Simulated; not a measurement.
# Run report: ThGe2Rh2, single-point calculation

The run: single-point calculation of ThGe2Rh2 (I4/mmm, 5 atoms in the cell). Method and program: DFT, PBE, plane waves, PAW, no spin polarisation.

The structure was built on a prototype by a generator; it need not be a known phase. Figures and captions count atoms from 1; the log counts them from 0 in places.

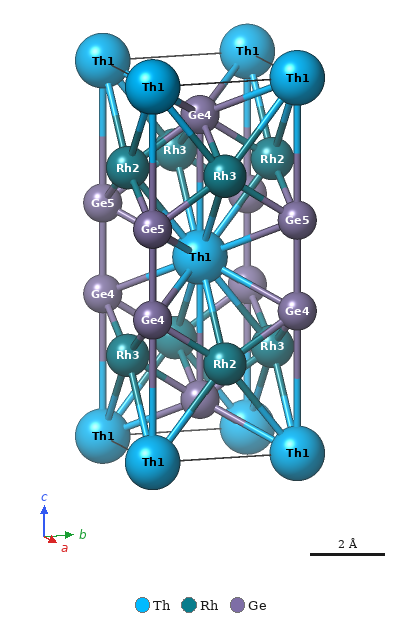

Fig. 1: The structure as given in the input (ball-and-stick view of the cell 2 times as large as that of the calculation, set on its symmetry axes, seen slightly off an axis; atoms are numbered from 1 in the order of the input).

### The input
```yaml
crystal:
  lattice:
    - [-2.079856290465, 2.079856290465, 5.192129463805]
    - [2.079856290465, -2.079856290465, 5.192129463805]
    - [2.079856290465, 2.079856290465, -5.192129463805]
  atoms:
    - { symbol: Th, position: [-1.294444165809e-19, -1.294444165809e-19, 6.215005335236e-35] }
    - { symbol: Rh, position: [0.75, 0.25, 0.5] }
    - { symbol: Rh, position: [0.25, 0.75, 0.5] }
    - { symbol: Ge, position: [0.379122021349, 0.379122021349, -7.331829184999e-37] }
    - { symbol: Ge, position: [0.620877978651, 0.620877978651, 3.45967054342e-35] }
basis:
  ecutwfc: 420
  ecutrho_ratio: 4
kpoints:
  mp_grid: { grid: [8, 8, 8] }
hamiltonian:
  xc: pbe
scf:
  occupations: { method: gaussian, width: 0.05 }
output:
  forces: true
  stress: true
accuracy: medium
```

Machine: 8 threads of Arm Neoverse V1, 24 GiB of memory available, shared host.

Command:
```bash
dft run input.yaml --threads 8 --pin off --max-ram 12288MiB --backend cpu --events-out ev --progress --plain --runs-dir out
```

### Log
```
basis.fft_grid_basis auto: the FFT boxes are laid along the combinations [[1, 0, 1], [0, 1, 1], [0, 0, 1]] of the cell's own vectors, 4.160, 4.160 and 5.967 Å long. The dense box has 30×30×40 points. Along the cell's own vectors, as sized, it would have 40×40×40, 1.78 times as many. Of the 16 symmetry operations that the crystal satisfies within crystal.symmetry.tolerance (time reversal apart; of a slab, those that keep its plane) the dense box along the cell's own vectors carries 16, and the one as laid loses 12 of those. basis.fft_grid_basis: typed keeps the cell's own vectors: state it where this run's energies or levels are differenced outside the engine with another run's, or held beside a run that keeps those vectors.
Engine: dft, aarch64-unknown-linux-gnu
Pseudopotentials: kind: paw
Pseudopotential: Th, paw, valence charge 12, recommended cutoff 420 eV (normal), Th.paw
Pseudopotential: Rh, paw, valence charge 17, recommended cutoff 420 eV (normal), Rh.paw
Pseudopotential: Ge, paw, valence charge 14, recommended cutoff 420 eV (normal), Ge.paw
Functional definition: PBE
  parameter kappa = 0.804
  parameter beta = 0.06672455060314922
  exchange = pbe_x(kappa = kappa, mu = beta*pi^2/3)
  correlation = pbe_c(beta = beta)
Crystal: 5 atoms, lattice volume = 89.841 Å³
Basis set: ecut = 420 eV, 1701 PW (Γ), FFT grids on a1+a3, a2+a3, a3, exchange–correlation on 60×60×80 points (8 copies of the dense FFT grid, shifted against one another)
Bands: 42, of which v1, the nominal top of the filled ones, is band 37 counted from 1 (36 counted from 0)
Symmetry: 16 space group operations
Space group: I4/mmm (ITA 139), of the structure as read, at distance tolerance 4.5e-5 Å
k-points: 59 of 512
Non-local potential: Th, projectors of the file, l = 0: 3, l = 1: 2, l = 2: 2, l = 3: 3
Non-local potential: Rh, projectors of the file, l = 0: 3, l = 1: 2, l = 2: 2, l = 3: 1
Non-local potential: Ge, projectors of the file, l = 0: 2, l = 1: 2, l = 2: 3, l = 3: 1
PAW form: soft (Blöchl's): semilocal exchange-correlation on the pseudo side does not see the compensation charge
PAW one-centre angular grid: Th, 590 points (default); XC on 64 Gauss nodes
PAW one-centre angular grid: Rh, 590 points (default); XC on 64 Gauss nodes
PAW one-centre angular grid: Ge, 590 points (default); XC on 64 Gauss nodes
Initial density: superposition of atomic densities (neutral atoms: chi_scale 0, normalization atom), corrected by the library's trained network
Initial wavefunctions: pseudopotential atomic-orbital guess
Functional: x = pbe(κ = 0.804, μ = 0.2195149727645171), c = pbe(β = 0.06672455060314922)
SCF iter   1: F=—  HF=-34633.709683 eV  |F-HF|=—  |Δ(HF+E_count)|=         —  Δρ=3.24e-3  dr2=6.82e-3  ethr=1.77e-3  ⟨swp⟩=5.2  Hψ=7994  notcnv=0
preconditioner: auto → Kerker (q_TF=auto, 2.642 Å⁻¹)  [metal: Δε(μ)=0.008 eV  Ē_g=14.002 eV  σ=0.050 eV  W_gap=0.09  n_scr=32 (ndim 8)  ℏωp=29.3 eV  f_vac=0.000  D(μ)=3.34/eV (n_scr^D=32)]
SCF iter   2: F=—  HF=-34633.711442 eV  |F-HF|=—  |Δ(HF+E_count)|=   1.76e-3  Δρ=1.57e-3  dr2=1.66e-3  ethr=9.21e-6  ⟨swp⟩=2.1  Hψ=4020  notcnv=0
SCF iter   3: F=—  HF=-34633.711427 eV  |F-HF|=—  |Δ(HF+E_count)|=   1.43e-5  Δρ=5.19e-4  dr2=3.62e-4  ethr=2.25e-6  ⟨swp⟩=2.4  Hψ=3733  notcnv=0
SCF iter   4: F=—  HF=-34633.711352 eV  |F-HF|=—  |Δ(HF+E_count)|=   7.56e-5  Δρ=1.33e-4  dr2=3.99e-5  ethr=4.89e-7  ⟨swp⟩=2.0  Hψ=3325  notcnv=0
SCF iter   5: F=—  HF=-34633.711388 eV  |F-HF|=—  |Δ(HF+E_count)|=   3.65e-5  Δρ=7.27e-5  dr2=5.45e-6  ethr=5.39e-8  ⟨swp⟩=2.0  Hψ=4091  notcnv=0
SCF iter   6: F=—  HF=-34633.711386 eV  |F-HF|=—  |Δ(HF+E_count)|=   2.14e-6  Δρ=3.66e-5  dr2=1.67e-6  ethr=7.37e-9  ⟨swp⟩=2.0  Hψ=4052  notcnv=0
SCF iter   7: F=-34633.711386 eV  HF=-34633.711386 eV  |F-HF|=2.04e-8  |Δ(HF+E_count)|=   1.76e-7  Δρ=7.88e-6  dr2=4.21e-8  ethr=1.35e-10  ⟨swp⟩=3.1  Hψ=10692  notcnv=0
SCF 1 converged in 7 iterations: F = -34633.711386 eV  dr2 = 4.21e-8
  greatest PAW one-centre occupation: 1.000 electrons in one spin orbital (limit 2), on the Rh atom at site 2 (counted from 0), in its partial waves of l = 0
```

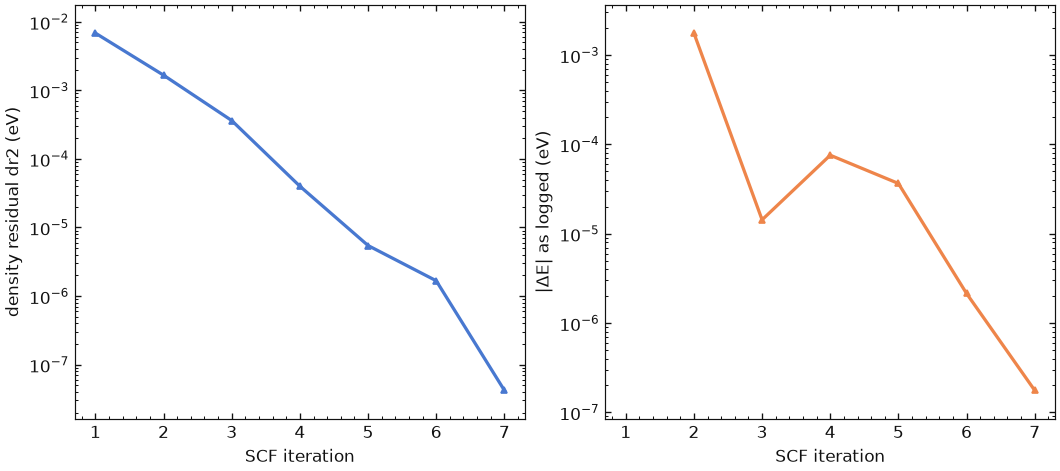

Fig. 2: Convergence of the self-consistent field: density residual dr2 and size of the energy change against the SCF iteration. The residual falls at every step.

```
SCF converged after 7 iterations
Free energy (F): -34633.711386 eV
Harris-Foulkes:  -34633.711386 eV  (|F-HF|=2.04e-8)
Internal energy: -34633.707262 eV  (E = F + TS)
E sigma→0 (E₀):  -34633.709324 eV
Entropy (-TS):   -0.004124 eV (-0.825 meV/atom)
Fermi energy:    17.340383 eV
--- Per-component energies (eV) ---
  E_band       = -377.924440
  E_kinetic    = 1603.250892
  E_local      = -9088.935533  (includes V_loc(G=0)·N_el)
  E_nonlocal   = 1707.213384
  E_hartree    = 3744.795034
  E_xc         = -987.827935
  E_vxc        = -869.430596  (∫ρ·V_xc dr)
  E_paw        = -23265.164361  (= ΣΔE_a)
  E_vpaw       = -1219.607193  (= ΣTr[D̂ρ^β])
  E_aug_tail   = 0.002468  (compensation charges beyond the density's cutoff)
  E_ewald      = -8347.041209
  E_smearing   = -0.004124  (= −TS)
  E_closure    = 0.000000  (closes the sum)
  Σ components = -34633.711386   (vs F -34633.711386, Δ=0.00e0)
--- Forces (eV/Å), atoms counted from 1 ---
  atom   1  Th     0.00000000     0.00000000     0.00000000
  atom   2  Rh     0.00000000    -0.00000000     0.00000000
  atom   3  Rh     0.00000000    -0.00000000     0.00000000
  atom   4  Ge    -0.00000000    -0.00000000     0.00013143
  atom   5  Ge     0.00000000     0.00000000    -0.00013143
  max |Σ_I F_I| component: 2.78e-17 eV/Å
--- Stress (GPa, compression-positive) ---
        3.604675       0.000000       0.000000
        0.000000       3.604675       0.000000
       -0.000000      -0.000000       3.605391
  P = ⅓ Tr σ = 3.6049 GPa (36.049 kbar)
```

### Results in brief

```json
{"quantity": "outcome", "value": "converged"}
{"quantity": "space group (tolerance 0.01 Å)", "value": "I4/mmm (139)"}
{"quantity": "electrons treated", "value": "74"}
{"quantity": "free energy", "value": "−34633.7114 eV"}
{"quantity": "Fermi energy", "value": "17.340 eV"}
{"quantity": "pressure", "value": "3.60 GPa"}
{"quantity": "largest force (length of the vector)", "value": "under 0.001 eV/Å"}
{"quantity": "wall time", "value": "2.1 s (CPU time 15 s)"}
{"quantity": "peak memory", "value": "0.62 GiB"}
```

### Remarks

Settings chosen away from the usual ones: accuracy = "medium". Spin–orbit coupling is left out, which matters for Th.
